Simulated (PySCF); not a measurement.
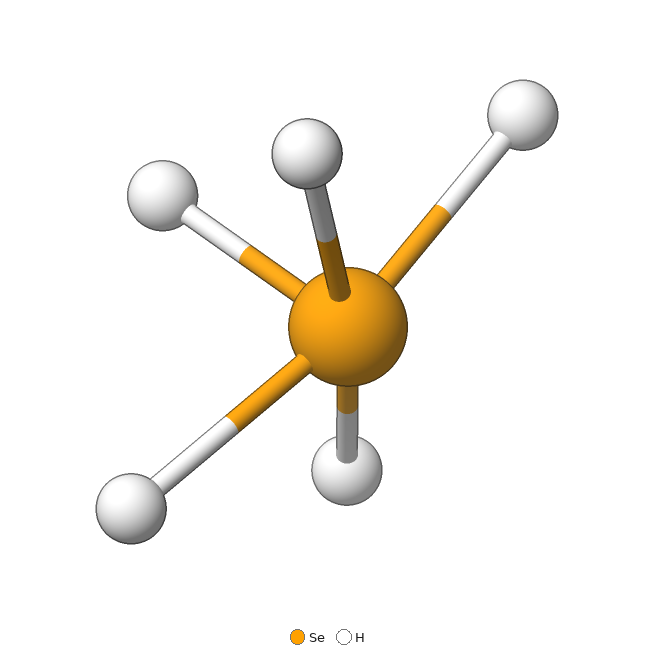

The species has charge −1 and is a spin singlet. The geometry was computed by an optimisation with PBE0/def2-TZVPD. Method: RKS-based PBE0, Se def2-TZVPD, H def2-TZVPD; non-relativistic; density fitting (PySCF 2.14.0).

Predict the main results.

The species is H5Se(-).
- mean static polarisability: 114.2 bohr³

Time and hardware: the PySCF run behind this (6 atoms in its input) needed 31 s on 4 threads (processor not recorded).
